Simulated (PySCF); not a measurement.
C3H7FN2Si2 (SMILES N#C/C=C\N([SiH3])[SiH2]F)

```yaml
atoms:
  - { symbol: N, position_ang: [1.1038, 3.2726, 0.4135] }
  - { symbol: C, position_ang: [1.3878, 2.1595, 0.3369] }
  - { symbol: C, position_ang: [1.8464, 0.8429, 0.2593] }
  - { symbol: C, position_ang: [1.1311, -0.2824, 0.0826] }
  - { symbol: N, position_ang: [-0.2189, -0.4383, -0.0665] }
  - { symbol: Si, position_ang: [-1.3297, 0.9393, -0.0440] }
  - { symbol: Si, position_ang: [-0.8765, -2.0413, -0.2800] }
  - { symbol: F, position_ang: [0.3622, -3.0624, -0.2588] }
  - { symbol: H, position_ang: [2.9204, 0.7503, 0.3581] }
  - { symbol: H, position_ang: [1.6922, -1.2075, 0.0529] }
  - { symbol: H, position_ang: [-1.0032, 1.7920, -1.1785] }
  - { symbol: H, position_ang: [-2.6369, 0.3077, -0.2306] }
  - { symbol: H, position_ang: [-1.2436, 1.5568, 1.2724] }
  - { symbol: H, position_ang: [-1.6873, -2.4084, 0.8656] }
  - { symbol: H, position_ang: [-1.4524, -2.1728, -1.6049] }
```

Geometry: GFN2-xTB.

Level of theory: CAM-B3LYP/def2-SVPD, SCF density, gas phase (PySCF 2.14.0).

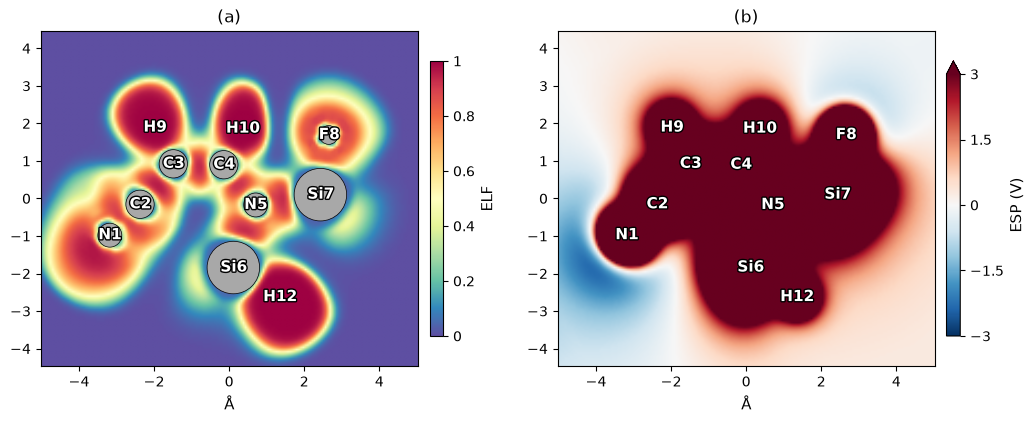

Figure 1. (a) ELF; (b) electrostatic potential on the plane of atoms Si6, N5 and Si7. Grey discs cover the atomic cores in the ELF map.

Read the bonding off the picture.

Atoms in the plane: N, C, Si, F and H. C–N (1.15 Å): the ELF peaks at about 0.85 between the atoms; a multiple bond. C–C (1.35 Å): the ELF peaks at about 0.95 between the atoms; a multiple bond. Si–F (1.61 Å): the ELF peaks at about 0.85 in the valence shell of F, 0.6 Å from its nucleus, and is about 0.50 at the midpoint. Si–N (1.75 Å): the ELF peaks at about 0.90 between the atoms (a shared but strongly polarised pair). C–H (1.08 Å): the ELF climbs to about 1 towards the hydrogen, as it does in any bond to H; an ordinary covalent bond to hydrogen. The ELF also peaks beside N1 and F8, away from the bonds: lone-pair regions. In this plane, outside the dense part of the molecule, the potential is most negative (−2.3 V) near N1.

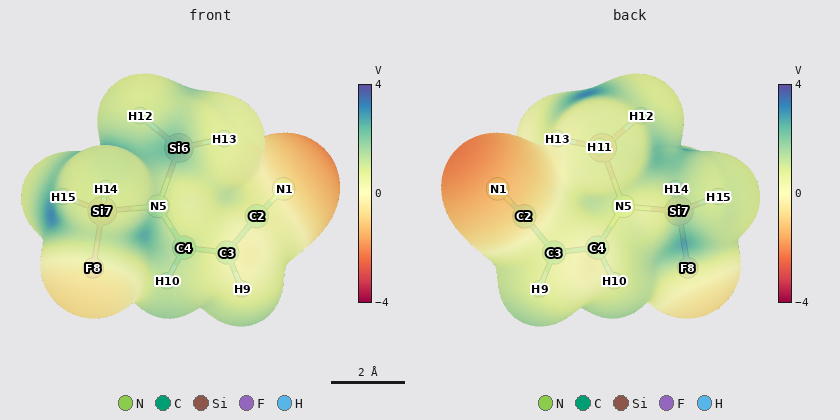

Figure 2. The electrostatic potential painted on the density surface at 0.004 e/bohr³, seen from the front and from behind; red is negative and blue positive.

Which sites attract a positive test charge, and which a negative one?

A positive charge is drawn to the negative regions and a negative charge to the positive ones. The most negative region (about −2.1 V) lies over N1, the most positive (about +3.0 V) over Si6 and Si7. N1 is a likely acceptor of a hydrogen bond.

The TDDFT CAM-B3LYP/def2-SVPD run behind this (15 atoms in its input) needed 2.8 min (wall time) on one thread of AMD EPYC, with a peak memory of 1 GiB. The host was shared with other jobs.
